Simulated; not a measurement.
Geometry relaxation, with input and output: RbGdSe$_{2}$ (part 1 of 3)

- system: RbGdSe$_{2}$ (P1, 16 atoms in the cell)
- method: DFT PBE+U, scalar-relativistic, plane waves, PAW, Ueff = 6 eV on Gd f, spin-polarised

The structure was built on a prototype by a generator; it need not be a known phase. It belongs to a series of runs on one base structure; here: the perfect supercell shaken and relaxed. Figures and captions count atoms from 1; the log counts them from 0 in places.

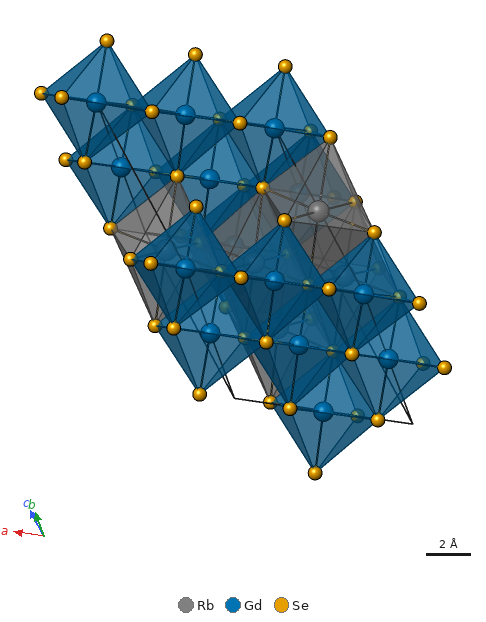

*The input geometry (polyhedral view of the cell of the calculation, set on other vectors, seen at an oblique angle; polyhedra are completed across the faces of the cell). An atom can appear more than once, as a periodic image.*

Input file
```yaml
crystal:
  lattice:
    - [4.2931365804, -7.435930681, -1.6e-09]
    - [8.5862731607, 0.0, 0.0]
    - [4.2931365804, -2.478643562, 7.9991046158]
  atoms:
    - { symbol: Rb, position: [-0.0067128967, 0.4968819047, 0.4978899627] }
    - { symbol: Rb, position: [0.496887906, 0.5031543177, 0.497249981] }
    - { symbol: Rb, position: [0.0038429223, -0.005667363, 0.4955937745] }
    - { symbol: Rb, position: [0.4937351312, 0.0091099924, 0.5028431885] }
    - { symbol: Gd, position: [0.4977379625, 0.4977627894, -0.0005671911], spin: 7.72 }
    - { symbol: Gd, position: [1.0000005987, 0.4984901376, 0.0025258256], spin: 7.72 }
    - { symbol: Gd, position: [0.4997318273, 0.0062266006, -0.000222304], spin: 7.72 }
    - { symbol: Gd, position: [-0.003329887, -0.00554607, -0.0011669733], spin: 7.72 }
    - { symbol: Se, position: [0.2366289571, 0.7268990664, 0.8006024917] }
    - { symbol: Se, position: [0.7200087496, 0.7295332577, 0.8127564987] }
    - { symbol: Se, position: [0.2285145435, 0.2256904339, 0.7993263808] }
    - { symbol: Se, position: [0.7229398016, 0.2330110018, 0.8043381812] }
    - { symbol: Se, position: [0.7707147004, 0.2685007636, 0.1977470416] }
    - { symbol: Se, position: [0.281114235, 0.2572277396, 0.1987940433] }
    - { symbol: Se, position: [0.7639111182, 0.7776130573, 0.1932536125] }
    - { symbol: Se, position: [0.2736066823, 0.7568604189, 0.2046659964] }
basis:
  ecutwfc: 420
  xc_grid: 2
kpoints:
  mp_grid: { grid: [2, 2, 2], shift: [0.0, 0.0, 0.0] }
hamiltonian:
  xc: pbe
  hubbard: { sites: [{ species: Gd, l: f, u_eff: 6.0 }] }
scf:
  occupations: { method: gaussian, width: 0.02 }
  lower_state_search: "off"
output:
  forces: true
  stress: false
  eigenvalues: true
  populations: true
  hubbard: { sites: [{ species: Gd, l: f }] }
magnetization:
  spin_polarized: true
relax:
  adjacent_minimum: "off"
  f_tol: 0.03
  max_steps: 25
```

Launch command:
```bash
dft run input.yaml --threads 8 --pin off --max-ram 14336MiB --backend cpu --events-out ev --progress --plain --runs-dir out
```

The program's output
```
Rb: projections on atomic orbitals take those of the free atom [Ar 3d10] 4s2 4p6 5s1, of charge +0.00 (hamiltonian.pseudopotentials.projection_atoms); the dataset's partial waves leave at most 2.5e-6 of an orbital's norm unspanned inside its sphere
Gd: projections on atomic orbitals take those of the free atom [Kr 4d10] 4f7 5s2 5p6 5d1 6s2, of charge +0.00 (hamiltonian.pseudopotentials.projection_atoms); the dataset's partial waves leave at most 2.5e-4 of an orbital's norm unspanned inside its sphere
Se: projections on atomic orbitals take those of the free atom [Ar] 3d10 4s2 4p4, of charge +0.00 (hamiltonian.pseudopotentials.projection_atoms); the dataset's partial waves leave at most 2.3e-6 of an orbital's norm unspanned inside its sphere
Engine: dft, x86_64-unknown-linux-gnu
Pseudopotentials: kind: paw
Pseudopotential: Rb, paw, valence charge 9, recommended cutoff 420 eV (normal), Rb.paw
Pseudopotential: Gd, paw, valence charge 18, recommended cutoff 420 eV (normal), Gd.paw
Pseudopotential: Se, paw, valence charge 16, recommended cutoff 420 eV (normal), Se.paw
Functional definition: PBE
  parameter kappa = 0.804
  parameter beta = 0.06672455060314922
  exchange = pbe_x(kappa = kappa, mu = beta*pi^2/3)
  correlation = pbe_c(beta = beta)
Crystal: 16 atoms, lattice volume = 510.718 Å³
Basis set: ecut = 420 eV, 9999 PW (Γ), exchange–correlation on 120×120×128 points (8 copies of the dense FFT grid, shifted against one another)
Bands: 161, of which v1, the nominal top of the filled ones, is band 118 counted from 1 (117 counted from 0)
Symmetry: 1 space group operations
Space group: P1 (ITA 1), of the structure as read, at distance tolerance 8.0e-5 Å
Magnetic group: BNS 1.1 (UNI 1), of the structure as read, at distance tolerance 8.0e-5 Å
k-points: 8
Non-local potential: Rb, projectors of the file, l = 0: 3, l = 1: 2, l = 2: 2
Non-local potential: Gd, projectors of the file, l = 0: 3, l = 1: 2, l = 2: 2, l = 3: 3
Non-local potential: Se, projectors of the file, l = 0: 2, l = 1: 2, l = 2: 3, l = 3: 1
PAW form: soft (Blöchl's): semilocal exchange-correlation on the pseudo side does not see the compensation charge
PAW one-centre angular grid: Rb, 110 points (default); XC on 64 Gauss nodes
PAW one-centre angular grid: Gd, 590 points (default); XC on 64 Gauss nodes
PAW one-centre angular grid: Se, 590 points (default); XC on 64 Gauss nodes
Initial density: superposition of atomic densities (chi_scale 0.1, normalization cell, long waves kept (reshape's long-wave potential 0.08 eV rms))
Starting moments: Σ|m| = 30.88 μB on 4 of 16 sites
Initial wavefunctions: pseudopotential atomic-orbital guess
Functional: x = pbe(κ = 0.804, μ = 0.2195149727645171), c = pbe(β = 0.06672455060314922)
SCF iter   1: F=—  HF=-94170.577152 eV  |F-HF|=—  |Δ(HF+E_count)|=         —  Δρ=1.27e-1 (↑1.27e-1 ↓1.17e-1)  dr2=2.49e1  dr2_m=6.65e1  M=28.000 μB ∫|m|=29.888 μB  β_m=1.00  ethr=3.10e-3  ⟨swp⟩=6.4  Hψ=9571  notcnv=0  defer=20
preconditioner: auto → Resta (q_TF=auto, 2.399 Å⁻¹)  ε∞=4.4  [insulator: Δε(μ)=0.168 eV  Ē_g=9.615 eV  σ=0.020 eV  W_gap=1.00  n_scr=120 (ndim 8)  ℏωp=17.7 eV  f_vac=0.022  D(μ)=0.00/eV (n_scr^D=0)  ε∞_Penn≈4.4]
spin=Collinear: Resta preconditioning applied to the charge; magnetization (m = ρ↑ − ρ↓) channel mixes plain (no charge-response kernel on spin).
SCF iter   2: F=—  HF=-94158.408080 eV  |F-HF|=—  |Δ(HF+E_count)|=    1.22e1  Δρ=2.82e-2 (↑2.09e-2 ↓2.82e-2)  dr2=5.21e0  dr2_m=1.77e0  M=28.000 μB ∫|m|=29.366 μB  β_m=1.00  ethr=3.10e-3  ⟨swp⟩=3.6  Hψ=5288  notcnv=0  defer=403
SCF iter   3: F=—  HF=-94164.787354 eV  |F-HF|=—  |Δ(HF+E_count)|=    6.38e0  Δρ=9.18e-3 (↑9.18e-3 ↓8.80e-3)  dr2=1.66e0  dr2_m=1.33e-2  M=28.000 μB ∫|m|=29.002 μB  β_m=1.00  ethr=2.21e-3  ⟨swp⟩=2.5  Hψ=3567  notcnv=0  defer=403
SCF iter   4: F=—  HF=-94171.518730 eV  |F-HF|=—  |Δ(HF+E_count)|=    6.73e0  Δρ=3.54e-3 (↑3.54e-3 ↓3.27e-3)  dr2=2.49e-1  dr2_m=1.39e-3  M=28.000 μB ∫|m|=28.873 μB  β_m=1.00  ethr=7.02e-4  ⟨swp⟩=3.6  Hψ=4787  notcnv=0  defer=403
SCF iter   5: F=—  HF=-94174.792438 eV  |F-HF|=—  |Δ(HF+E_count)|=    3.27e0  Δρ=2.16e-3 (↑2.16e-3 ↓1.32e-3)  dr2=5.89e-2  dr2_m=4.00e-3  M=28.000 μB ∫|m|=28.874 μB  β_m=0.30  ethr=1.05e-4  ⟨swp⟩=4.8  Hψ=5922  notcnv=0  defer=400
Mixer restart at iter 5: flushing history
spin-set hold released at iteration 5 (site moments contracting): the magnetisation degrees of freedom join the quasi-Newton model from the next iteration; the mixer history was flushed
SCF iter   6: F=—  HF=-94176.309461 eV  |F-HF|=—  |Δ(HF+E_count)|=    1.52e0  Δρ=1.48e-3 (↑1.48e-3 ↓1.20e-3)  dr2=2.57e-2  dr2_m=4.03e-3  M=28.000 μB ∫|m|=28.866 μB  β_m=0.65  ethr=2.50e-5  ⟨swp⟩=3.3  Hψ=4612  notcnv=0  defer=393
SCF iter   7: F=—  HF=-94177.829605 eV  |F-HF|=—  |Δ(HF+E_count)|=    1.52e0  Δρ=1.58e-3 (↑1.58e-3 ↓2.75e-4)  dr2=1.12e-2  dr2_m=3.31e-3  M=28.000 μB ∫|m|=28.855 μB  β_m=0.57  ethr=1.09e-5  ⟨swp⟩=4.2  Hψ=4914  notcnv=0  defer=385
SCF iter   8: F=—  HF=-94177.821247 eV  |F-HF|=—  |Δ(HF+E_count)|=   8.36e-3  Δρ=4.40e-4 (↑4.40e-4 ↓3.67e-4)  dr2=8.94e-4  dr2_m=6.35e-4  M=28.000 μB ∫|m|=28.860 μB  β_m=0.77  ethr=4.76e-6  ⟨swp⟩=3.4  Hψ=4347  notcnv=0  defer=385
SCF iter   9: F=—  HF=-94177.822922 eV  |F-HF|=—  |Δ(HF+E_count)|=   1.68e-3  Δρ=1.49e-4 (↑1.49e-4 ↓1.19e-4)  dr2=2.92e-4  dr2_m=4.86e-5  M=28.000 μB ∫|m|=28.863 μB  β_m=0.88  ethr=3.79e-7  ⟨swp⟩=2.0  Hψ=3764  notcnv=0  defer=385
SCF iter  10: F=—  HF=-94177.823448 eV  |F-HF|=—  |Δ(HF+E_count)|=   5.26e-4  Δρ=3.50e-5 (↑3.50e-5 ↓3.39e-5)  dr2=4.42e-5  dr2_m=4.19e-8  M=28.000 μB ∫|m|=28.865 μB  β_m=0.85  ethr=1.24e-7  ⟨swp⟩=2.0  Hψ=4096  notcnv=0  defer=385
SCF iter  11: F=-94177.823516 eV  HF=-94177.823499 eV  |F-HF|=1.78e-5  |Δ(HF+E_count)|=   5.03e-5  Δρ=1.81e-5 (↑1.81e-5 ↓1.81e-5)  dr2=1.41e-5  dr2_m=1.33e-7  M=28.000 μB ∫|m|=28.865 μB  ethr=9.53e-9  ⟨swp⟩=13.1  Hψ=16036  notcnv=0
SCF 1 converged in 11 iterations: F = -94177.823516 eV  dr2 = 1.41e-5
  greatest PAW one-centre occupation: 1.000 electrons in one spin orbital (limit 2), on the Se atom at site 14 (counted from 0), in its partial waves of l = 2
relax step   1: F+E_penalty+E_count = -94177.82351646 eV  Δ(F+E_penalty+E_count) = +0.000e0 eV  max|allowed force component| = 5.877e-1 eV/Å  Δτ_max = 0.0000 Å  (11 SCF iters, dr2 threshold 2.25e-5 eV, accepted)
Initial density: handed on by an earlier stage of this run
Starting moments: Σ|m| = 30.88 μB on 4 of 16 sites; this step starts from the density that it was given
Initial wavefunctions: those handed on with the density
iter 1 solved again at ethr=2.73e-4 eV; its pass at ethr=3.10e-3 eV (dr2=6.45e-1 eV) is discarded
SCF iter   1: F=—  HF=-94175.200163 eV  |F-HF|=—  |Δ(HF+E_count)|=         —  Δρ=4.33e-2 (↑3.81e-2 ↓4.33e-2)  dr2=6.46e-1  dr2_m=7.59e0  M=28.000 μB ∫|m|=28.884 μB  β_m=0.30  ethr=2.73e-4  ⟨swp⟩=1.5  Hψ=9104  notcnv=0  defer=378
preconditioner: auto → Resta (q_TF=auto, 2.399 Å⁻¹)  ε∞=3.9  [insulator: Δε(μ)=1.617 eV  Ē_g=10.427 eV  σ=0.020 eV  W_gap=1.00  n_scr=120 (ndim 8)  ℏωp=17.7 eV  f_vac=0.089  D(μ)=0.00/eV (n_scr^D=0)  ε∞_Penn≈3.9]
spin=Collinear: Resta preconditioning applied to the charge; magnetization (m = ρ↑ − ρ↓) channel mixes plain (no charge-response kernel on spin).
SCF iter   2: F=—  HF=-94176.427406 eV  |F-HF|=—  |Δ(HF+E_count)|=    1.23e0  Δρ=3.12e-2 (↑2.75e-2 ↓3.12e-2)  dr2=2.61e-1  dr2_m=3.98e0  M=28.000 μB ∫|m|=28.878 μB  β_m=0.65  ethr=2.73e-4  ⟨swp⟩=2.8  Hψ=3801  notcnv=0  defer=378
SCF iter   3: F=—  HF=-94177.876500 eV  |F-HF|=—  |Δ(HF+E_count)|=    1.45e0  Δρ=8.41e-4 (↑8.41e-4 ↓7.08e-4)  dr2=4.22e-3  dr2_m=1.92e-3  M=28.000 μB ∫|m|=28.869 μB  β_m=0.75  ethr=1.10e-4  ⟨swp⟩=4.4  Hψ=5269  notcnv=0  defer=384
SCF iter   4: F=—  HF=-94177.877331 eV  |F-HF|=—  |Δ(HF+E_count)|=   8.31e-4  Δρ=2.85e-4 (↑2.85e-4 ↓1.91e-4)  dr2=8.96e-4  dr2_m=7.72e-5  M=28.000 μB ∫|m|=28.871 μB  β_m=0.69  ethr=1.79e-6  ⟨swp⟩=2.6  Hψ=4915  notcnv=0  defer=380
SCF iter   5: F=—  HF=-94177.876764 eV  |F-HF|=—  |Δ(HF+E_count)|=   5.67e-4  Δρ=9.04e-5 (↑9.04e-5 ↓7.39e-5)  dr2=1.18e-4  dr2_m=1.17e-5  M=28.000 μB ∫|m|=28.871 μB  β_m=0.69  ethr=3.80e-7  ⟨swp⟩=2.8  Hψ=4188  notcnv=0  defer=380
SCF iter   6: F=—  HF=-94177.876776 eV  |F-HF|=—  |Δ(HF+E_count)|=   1.19e-5  Δρ=2.95e-5 (↑2.95e-5 ↓2.70e-5)  dr2=2.41e-5  dr2_m=7.92e-7  M=28.000 μB ∫|m|=28.871 μB  β_m=0.84  ethr=4.99e-8  ⟨swp⟩=2.0  Hψ=4082  notcnv=0  defer=380
SCF iter   7: F=-94177.876791 eV  HF=-94177.876793 eV  |F-HF|=2.37e-6  |Δ(HF+E_count)|=   1.70e-5  Δρ=9.98e-6 (↑9.98e-6 ↓9.81e-6)  dr2=4.54e-6  dr2_m=1.57e-8  M=28.000 μB ∫|m|=28.871 μB  ethr=9.15e-9  ⟨swp⟩=12.2  Hψ=13025  notcnv=0
SCF 2 converged in 7 iterations: F = -94177.876791 eV  dr2 = 4.54e-6
  greatest PAW one-centre occupation: 1.000 electrons in one spin orbital (limit 2), on the Se atom at site 10 (counted from 0), in its partial waves of l = 2
relax step   2: F+E_penalty+E_count = -94177.87679096 eV  Δ(F+E_penalty+E_count) = -5.327e-2 eV  max|allowed force component| = 5.586e-1 eV/Å  Δτ_max = 0.1711 Å  (7 SCF iters, dr2 threshold 2.16e-5 eV, accepted)
SCF iter   1: F=—  HF=-94176.966598 eV  |F-HF|=—  |Δ(HF+E_count)|=         —  Δρ=2.70e-2 (↑2.37e-2 ↓2.70e-2)  dr2=2.03e-1  dr2_m=2.97e0  M=28.000 μB ∫|m|=28.869 μB  β_m=0.30  ethr=7.23e-4  ⟨swp⟩=5.0  Hψ=5792  notcnv=0  defer=380
preconditioner: auto → Resta (q_TF=auto, 2.399 Å⁻¹)  ε∞=3.9  [insulator: Δε(μ)=1.684 eV  Ē_g=10.438 eV  σ=0.020 eV  W_gap=1.00  n_scr=120 (ndim 8)  ℏωp=17.7 eV  f_vac=0.090  D(μ)=0.00/eV (n_scr^D=0)  ε∞_Penn≈3.9]
spin=Collinear: Resta preconditioning applied to the charge; magnetization (m = ρ↑ − ρ↓) channel mixes plain (no charge-response kernel on spin).
SCF iter   2: F=—  HF=-94177.438225 eV  |F-HF|=—  |Δ(HF+E_count)|=   4.72e-1  Δρ=1.95e-2 (↑1.71e-2 ↓1.95e-2)  dr2=8.00e-2  dr2_m=1.55e0  M=28.000 μB ∫|m|=28.867 μB  β_m=0.65  ethr=8.59e-5  ⟨swp⟩=2.6  Hψ=4552  notcnv=0  defer=388
SCF iter   3: F=—  HF=-94177.998897 eV  |F-HF|=—  |Δ(HF+E_count)|=   5.61e-1  Δρ=4.92e-4 (↑4.92e-4 ↓4.44e-4)  dr2=1.35e-3  dr2_m=7.95e-4  M=28.000 μB ∫|m|=28.862 μB  β_m=0.77  ethr=3.39e-5  ⟨swp⟩=3.2  Hψ=4971  notcnv=0  defer=388
SCF iter   4: F=—  HF=-94177.999404 eV  |F-HF|=—  |Δ(HF+E_count)|=   5.07e-4  Δρ=1.41e-4 (↑1.41e-4 ↓9.24e-5)  dr2=2.55e-4  dr2_m=1.73e-5  M=28.000 μB ∫|m|=28.863 μB  β_m=0.73  ethr=5.74e-7  ⟨swp⟩=2.1  Hψ=3938  notcnv=0  defer=388
SCF iter   5: F=—  HF=-94177.999274 eV  |F-HF|=—  |Δ(HF+E_count)|=   1.29e-4  Δρ=5.94e-5 (↑5.94e-5 ↓3.58e-5)  dr2=4.23e-5  dr2_m=3.76e-6  M=28.000 μB ∫|m|=28.862 μB  β_m=0.66  ethr=1.08e-7  ⟨swp⟩=2.5  Hψ=4561  notcnv=0  defer=388
SCF iter   6: F=-94177.999253 eV  HF=-94177.999259 eV  |F-HF|=6.23e-6  |Δ(HF+E_count)|=   1.54e-5  Δρ=2.36e-5 (↑2.36e-5 ↓1.65e-5)  dr2=9.55e-6  dr2_m=5.81e-7  M=28.000 μB ∫|m|=28.862 μB  ethr=8.26e-9  ⟨swp⟩=11.9  Hψ=12209  notcnv=0
SCF 3 converged in 6 iterations: F = -94177.999253 eV  dr2 = 9.55e-6
  greatest PAW one-centre occupation: 1.000 electrons in one spin orbital (limit 2), on the Se atom at site 11 (counted from 0), in its partial waves of l = 2
relax step   3: F+E_penalty+E_count = -94177.99925287 eV  Δ(F+E_penalty+E_count) = -1.225e-1 eV  max|allowed force component| = 7.804e-3 eV/Å  Δτ_max = 0.0894 Å  (6 SCF iters, dr2 threshold 1.95e-5 eV, accepted)
iter 1 solved again at ethr=4.05e-9 eV; its pass at ethr=3.10e-3 eV (dr2=9.55e-6 eV) is discarded
SCF iter   1: F=—  HF=-94177.999259 eV  |F-HF|=—  |Δ(HF+E_count)|=         —  Δρ=2.36e-5 (↑2.36e-5 ↓1.65e-5)  dr2=9.55e-6  dr2_m=5.81e-7  M=28.000 μB ∫|m|=28.862 μB  β_m=0.30  ethr=4.05e-9  ⟨swp⟩=1.0  Hψ=6080  notcnv=0
preconditioner: auto → Resta (q_TF=auto, 2.399 Å⁻¹)  ε∞=3.9  [insulator: Δε(μ)=1.691 eV  Ē_g=10.438 eV  σ=0.020 eV  W_gap=1.00  n_scr=120 (ndim 8)  ℏωp=17.7 eV  f_vac=0.089  D(μ)=0.00/eV (n_scr^D=0)  ε∞_Penn≈3.9]
spin=Collinear: Resta preconditioning applied to the charge; magnetization (m = ρ↑ − ρ↓) channel mixes plain (no charge-response kernel on spin).
SCF iter   2: F=—  HF=-94177.999257 eV  |F-HF|=—  |Δ(HF+E_count)|=   1.72e-6  Δρ=1.36e-5 (↑1.36e-5 ↓1.18e-5)  dr2=4.33e-6  dr2_m=2.43e-7  M=28.000 μB ∫|m|=28.862 μB  β_m=0.42  ethr=4.05e-9  ⟨swp⟩=2.1  Hψ=3292  notcnv=0
SCF iter   3: F=—  HF=-94177.999259 eV  |F-HF|=—  |Δ(HF+E_count)|=   1.25e-6  Δρ=7.14e-6 (↑7.14e-6 ↓6.49e-6)  dr2=1.61e-6  dr2_m=4.97e-8  M=28.000 μB ∫|m|=28.862 μB  β_m=0.71  ethr=1.83e-9  ⟨swp⟩=2.0  Hψ=3052  notcnv=0
SCF iter   4: F=-94177.999260 eV  HF=-94177.999260 eV  |F-HF|=5.50e-8  |Δ(HF+E_count)|=   1.29e-6  Δρ=1.27e-6 (↑1.08e-6 ↓1.27e-6)  dr2=5.18e-8  dr2_m=1.31e-9  M=28.000 μB ∫|m|=28.862 μB  ethr=4.24e-11  ⟨swp⟩=5.1  Hψ=10291  notcnv=0
SCF 4 converged in 4 iterations: F = -94177.999260 eV  dr2 = 5.18e-8
  greatest PAW one-centre occupation: 1.000 electrons in one spin orbital (limit 2), on the Se atom at site 8 (counted from 0), in its partial waves of l = 2
relax step   4: F+E_penalty+E_count = -94177.99925998 eV  Δ(F+E_penalty+E_count) = -7.111e-6 eV  max|allowed force component| = 8.185e-3 eV/Å  Δτ_max = 0.0000 Å  (4 SCF iters, accepted)
```

Run time: the PBE+U relaxation behind this (16 atoms in its input) needed 71 s on 8 threads of AMD EPYC 7R43 (Zen 3), with a peak memory of 3.4 GiB. The host was shared, and the program was a development build.
